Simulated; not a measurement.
# Calculations on SiNH3

## 1. Relaxation

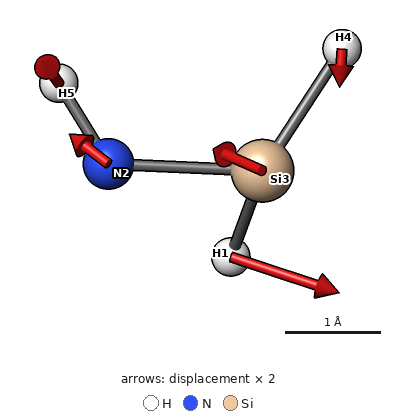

A relaxation of SiNH$_{3}$ (started from a transition state, displaced along its imaginary mode). The starting structure is drawn; red arrows show the displacements, magnified 2 times. The two geometries are superimposed by the best rigid fit.

A ball-and-stick model, seen at a tilt.

Method: RKS PBE0-D4/def2-TZVP.

Input
```yaml
crystal:
  periodic: [false, false, false]
  atoms:
    - {symbol: H, position_ang: [-0.778025, -1.078828, -0.753186]}
    - {symbol: N, position_ang: [0.423847, -0.549028, 0.751040]}
    - {symbol: Si, position_ang: [0.168539, 0.086320, -0.720553]}
    - {symbol: H, position_ang: [-0.144945, 1.578896, -0.882420]}
    - {symbol: H, position_ang: [0.330583, -0.037361, 1.605119]}
basis:
  gaussian: {orbitals: def2-TZVP}
hamiltonian: {xc: pbe0, dispersion: d4}
relax: {f_tol: 0.005, max_steps: 200}
```

Question: What did the optimiser do to the structure, and how much energy did it gain?

Answer: The atom that moves furthest after the best rigid fit is H1 (0.62 Å). By element the largest moves are H 0.62 Å, Si 0.46 Å, N 0.29 Å. Some distances before and after: Si3–H4 1.534 → 1.490 Å, N2–Si3 1.623 → 1.593 Å, H1–Si3 1.502 → 1.477 Å, N2–H5 1.000 → 1.012 Å. Among the angles between lasting bonds that change: H1–Si3–N2 79.3° → 118.1°, H1–Si3–H4 128.6° → 112.5°, N2–Si3–H4 120.6° → 129.4°. The energy falls by 1.621 eV in 10 geometry steps. Largest force component: 1.6 eV/Å at the start, 0.00018 eV/Å at the end. The run took of the order of 16 core-seconds on a shared host.

## 2. Relaxation

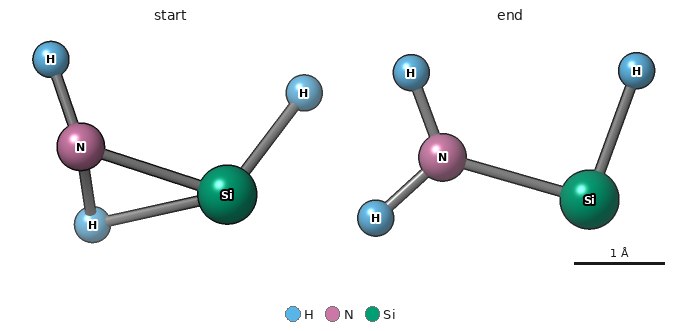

The structure of SiNH3 (started from a transition state, displaced along its imaginary mode) before (left) and after (right) a relaxation, at one scale.

Style: ball-and-stick. Shown face on.

The calculation used RKS PBE0-D4/def2-TZVP.

The input:
```yaml
crystal:
  periodic: [false, false, false]
  atoms:
    - {symbol: H, position_ang: [-0.596894, -1.044715, -0.182197]}
    - {symbol: N, position_ang: [0.292224, -0.617001, 0.525988]}
    - {symbol: Si, position_ang: [0.299917, 0.176265, -1.002080]}
    - {symbol: H, position_ang: [-0.133236, 1.636492, -0.796118]}
    - {symbol: H, position_ang: [0.137989, -0.151041, 1.454408]}
basis:
  gaussian: {orbitals: def2-TZVP}
hamiltonian: {xc: pbe0, dispersion: d4}
relax: {f_tol: 0.005, max_steps: 200}
```

**What changed between the two?**

After 10 accepted moves (11 points after the start) the energy has fallen by 45.4 kcal/mol. Largest force component: 3.1 eV/Å at the start, under 0.0001 eV/Å at the end. The line search rejected the trial step at point 8 of the run, counted from 0. H1 moves most after the best rigid fit: 0.78 Å. By element the largest moves are H 0.78 Å, N 0.45 Å, Si 0.37 Å. Near-neighbour distances that change, for instance: H1–Si3 1.723 → 2.396 Å, H1–N2 1.214 → 1.008 Å, N2–H5 1.050 → 1.008 Å, N2–Si3 1.722 → 1.707 Å. Bond angles that change, for instance: H1–N2–Si3 69.4° → 121.7°, N2–Si3–H4 108.5° → 94.1°, H1–N2–H5 124.3° → 112.0°. The run took of the order of 18 core-seconds on a shared host.

## 3. Reaction

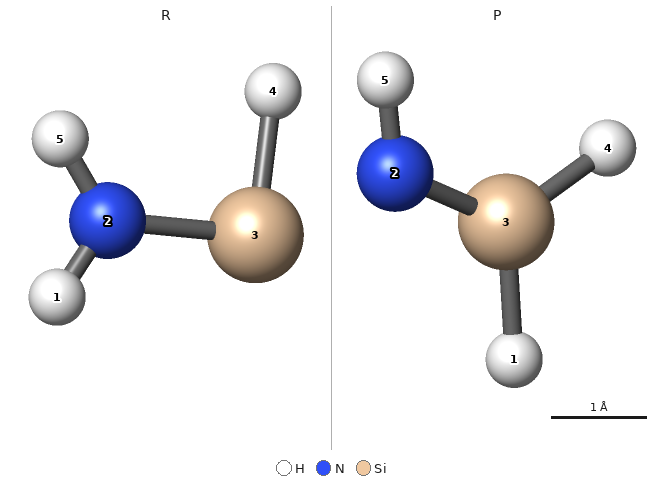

Reactant (R) and product (P) of one elementary step of SiNH3. A ball-and-stick model, seen at a tilt.

Stationary points at PBE0-D4/def2-TZVP, single-point energies with CCSD(T)/CBS, wB97X-V, B3LYP-D4, B2PLYP (def2-TZVPP where no basis is named). The energies are electronic, without zero-point or thermal terms, and both ends are the minima reached downhill from the saddle, with any fragments still in contact. CCSD(T)/CBS stands for a frozen-core estimate: MP2 correlation extrapolated from def2-TZVPP and def2-QZVPP, CCSD(T) minus MP2 from the smaller set.

Q: What is the transition state like, and how high is the barrier?

A: From R over the saddle to P, a bond forms: H1–Si3 (2.40 → 1.56 → 1.48 Å). A bond breaks: H1–N2 (1.01 → 1.60 → 2.63 Å). The saddle has one imaginary mode, 1415i cm⁻¹. With CCSD(T)/CBS the barrier is 67.8 kcal/mol from R and 52.3 kcal/mol from P, and P lies 15.4 kcal/mol above R. By Pauling bond orders of the changing bonds the saddle lies closer to P, the higher end, as Hammond's postulate suggests.

```tsv
level	barrier from R (kcal/mol)	barrier from P (kcal/mol)	P less R (kcal/mol)
CCSD(T)/CBS	67.8	52.3	15.4
wB97X-V	72.0	55.1	16.9
B3LYP-D4	67.9	51.8	16.1
B2PLYP	68.2	53.5	14.7
```

Against CCSD(T)/CBS, B3LYP-D4 comes closest on the barrier from R (+0.2 kcal/mol) and wB97X-V misses most (+4.2 kcal/mol). At 1 of the 3 structures the mean-field solution behind B2PLYP isn't stable (a lower one of broken symmetry exists), so those energies are less reliable. The T1 diagnostic reaches 0.028, so the single-reference result is less sure there.

The saddle point in the same view, with dashed sticks for the bonds that form or break:

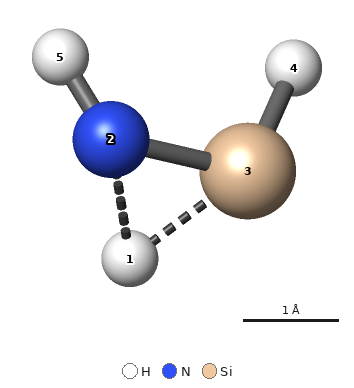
